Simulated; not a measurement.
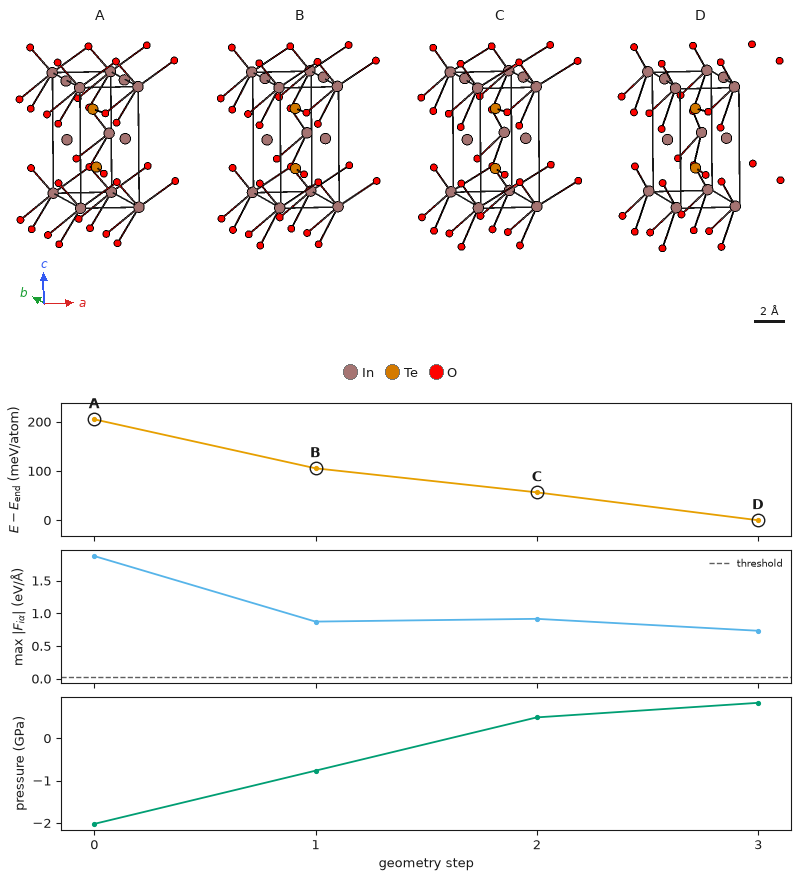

Frames of a relaxation of a crystal of In2TeO2 (a generated structure, set up in P1) (coarse preliminary run), marked on the history of the run. A ball-and-stick model of the cell of the calculation, seen slightly off an axis.

These are results of DFT PBE, scalar-relativistic, plane waves, PAW, not measurements. Settings: plane-wave cutoff 420 eV; k-point mesh 6 × 4 × 4; occupations gaussian; smearing width 0.2 eV; no spin polarisation; cell and atoms relaxed; force threshold 0.025 eV/Å; at most 60 steps.

Question: Describe the path.

Answer: The run was cut off at its time limit before the relaxation converged, so the last structure is only a point on the way. An In atom moves most relative to the cell: 0.56 Å roughly along −a. Largest moves by element: In 0.56 Å, O 0.37 Å, Te 0.18 Å. Cell: a 4.138 → 4.169 Å (+0.8 %), b 6.710 → 6.553 Å (−2.3 %), c 8.277 → 8.171 Å (−1.3 %), α 88.4° → 86.1°, β 91.6° → 90.8°, γ 89.9° → 90.9°. Volume −3.0 %. Some distances before and after: In–O 2.779 → 2.224 Å, In–O 3.130 → 3.622 Å, In–O 3.009 → 2.626 Å, In–O 2.881 → 2.507 Å. Bond angles that change, for instance: O–Te–O 167.2° → 161.1°, O–Te–O 161.7° → 156.3°. The space group stays P1 (No. 1). Over 3 geometry steps the energy falls by 205 meV per atom. The largest force component goes from 1.9 to 0.73 eV/Å. Pressure: −2.02 GPa at the start and 0.84 GPa at the end. Cost: 9.2 min on 1 thread of Intel(R) Xeon(R) Processor @ 2.50GHz (Skylake/Cascade Lake), on a shared host, peak memory 0.84 GiB. From step 0 to 1: an In atom moves most (0.19 Å), volume −2.0 %, energy −99.5 meV per atom. From step 1 to 2: an In atom moves most (0.20 Å), volume −1.0 %, energy −48.9 meV per atom. From step 2 to 3: an In atom moves most (0.20 Å), energy −56.7 meV per atom.

```
step  E − E(0), meV/atom  largest force component, eV/Å  pressure, GPa  volume, Å³/atom
   0                0.00                         1.8778          -2.02           22.966
   1              -99.52                         0.8745          -0.76           22.498
   2             -148.40                         0.9168           0.49           22.283
   3             -205.07                         0.7344           0.84           22.269
```
